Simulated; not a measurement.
**C3H6CuNO: density, localisation and related maps**

Input

```
crystal:
  periodic: [false, false, false]
  atoms:
    - {symbol: Cu, position_ang: [0.044362, -0.361335, -0.869286]}
    - {symbol: N, position_ang: [0.046339, -0.453256, 0.912165]}
    - {symbol: C, position_ang: [0.047894, -0.493939, 2.078748]}
    - {symbol: C, position_ang: [0.047504, -0.544872, 3.523999]}
    - {symbol: H, position_ang: [0.050138, -1.591468, 3.866336]}
    - {symbol: H, position_ang: [-0.849120, -0.047217, 3.925647]}
    - {symbol: H, position_ang: [0.940106, -0.041646, 3.927880]}
    - {symbol: O, position_ang: [0.055540, -0.363805, -2.633860]}
    - {symbol: C, position_ang: [-0.067734, 0.724926, -3.474387]}
    - {symbol: H, position_ang: [-1.025293, 1.286623, -3.357417]}
    - {symbol: H, position_ang: [-0.033804, 0.403265, -4.539413]}
    - {symbol: H, position_ang: [0.744069, 1.482733, -3.360433]}
basis:
  gaussian: {orbitals: def2-TZVP, initial_orbitals: start.molden}
hamiltonian: {xc: pbe0, dispersion: d4}
scf: {omitted_lower_state_checks: [starts]}
output: {orbitals: {seedname: orbitals}}
```

Launched as:

```sh
dft run in.yaml --threads 4 --pin off --events-out ev --progress --plain --max-ram 4787MiB
```

Geometry: r2SCAN-D4/def2-SVP.

Computed with RKS PBE0-D4/def2-TZVP.

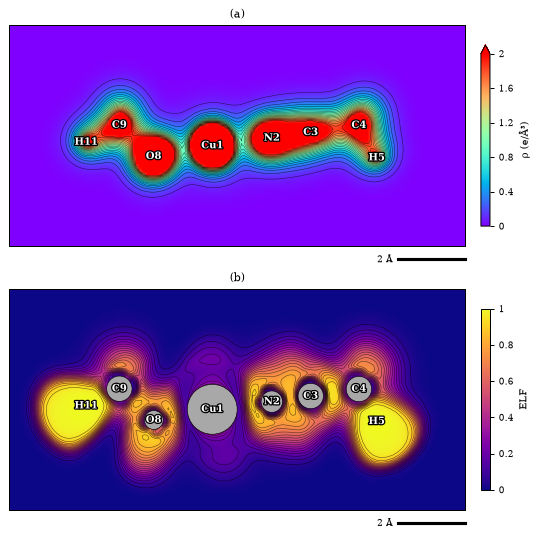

Figure 1. (a) total electron density; (b) ELF on the plane of atoms Cu1, O8 and C9. Grey discs cover the atomic cores in the ELF map.

### Describe what can be read from this map.

- Atoms in the plane: Cu, N, C, H and O.
- C–N (1.17 Å): ρ at the midpoint is about 3.5 e/Å³; the ELF peaks at about 0.85 between the atoms: a short, multiple covalent bond.
- C–O (1.38 Å): the density is about 2.2 e/Å³ at the midpoint, with its minimum of 1.9 e/Å³ about 0.5 Å from C; the ELF peaks at about 0.85 between the atoms: a polar covalent bond.
- C–C (1.45 Å): ρ at the midpoint is about 1.8 e/Å³; the ELF peaks at about 0.95 between the atoms (a covalent bond).
- Cu–O (1.76 Å): ρ at the midpoint is about 0.9 e/Å³; the ELF peaks at about 0.85 in the valence shell of O, 0.6 Å from its nucleus, and is about 0.20 at the midpoint.
- Cu–N (1.78 Å): ρ at the midpoint is about 0.91 e/Å³; the ELF peaks at about 0.90 in the valence shell of N, 0.6 Å from its nucleus, and is about 0.20 at the midpoint.

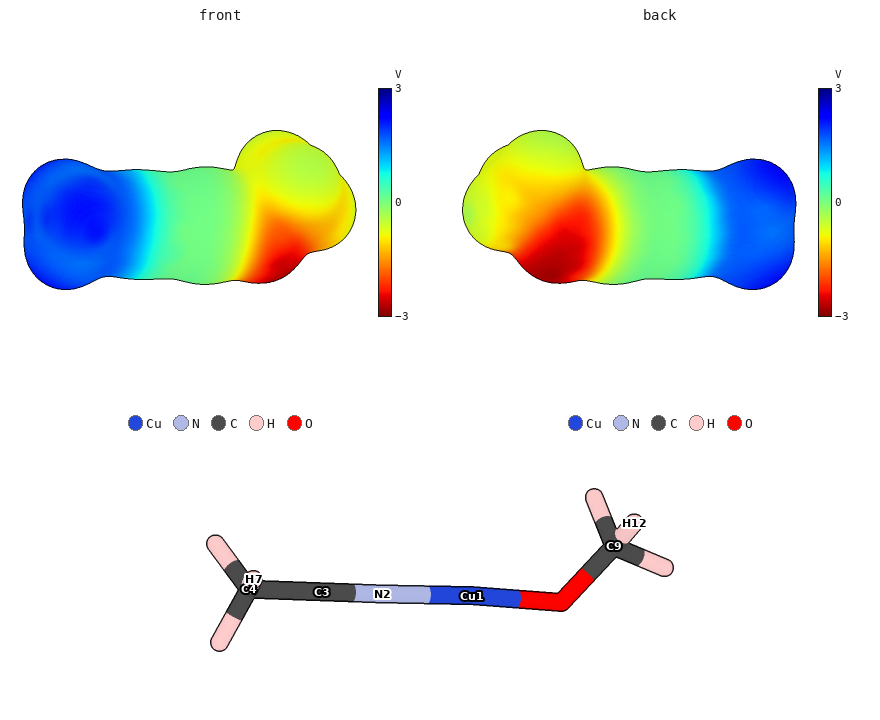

Figure 2. The molecular electrostatic potential painted on the density surface at 0.002 e/bohr³, seen from the front and from behind; red is negative and blue positive. The bare structure is drawn below in the same view.

### Describe the electrostatic potential map.

The most negative region (about −2.8 V, or −65 kcal/mol for a unit charge) lies over O8, the most positive (about +2.2 V, or +51 kcal/mol for a unit charge) over H5, H6 and H7. O8 is a likely acceptor of a hydrogen bond.

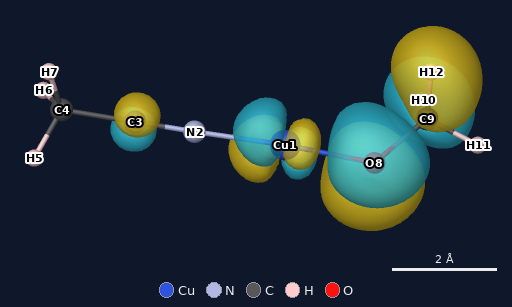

Figure 3. One frontier orbital at ±0.08 Å⁻³ᐟ² (yellow and cyan are the two phases), seen at an oblique angle.

### Which orbital is it: HOMO or LUMO?

The HOMO, at −5.34 eV. Its weight (Hirshfeld) is mainly on O8 (about 60 %), Cu1 (about 15 %) and C9 (about 10 %).

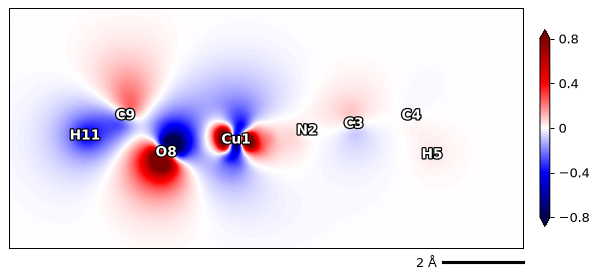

Figure 4. The HOMO−1 on the plane of atoms C3, C4 and H5 (values in Å⁻³ᐟ²; the overall sign is arbitrary).

### Where does this orbital lie, and at what energy?

It lies mainly on O8 (about 45 %), Cu1 (about 35 %), C9 (about 10 %) and H11 (about 5 %). Its energy is −5.58 eV.

The PBE0-D4/def2-TZVP single point behind this (12 atoms in its input) took 4.1 s of wall time on 4 threads of Arm Neoverse V2. The host was shared, and the program was a development build.
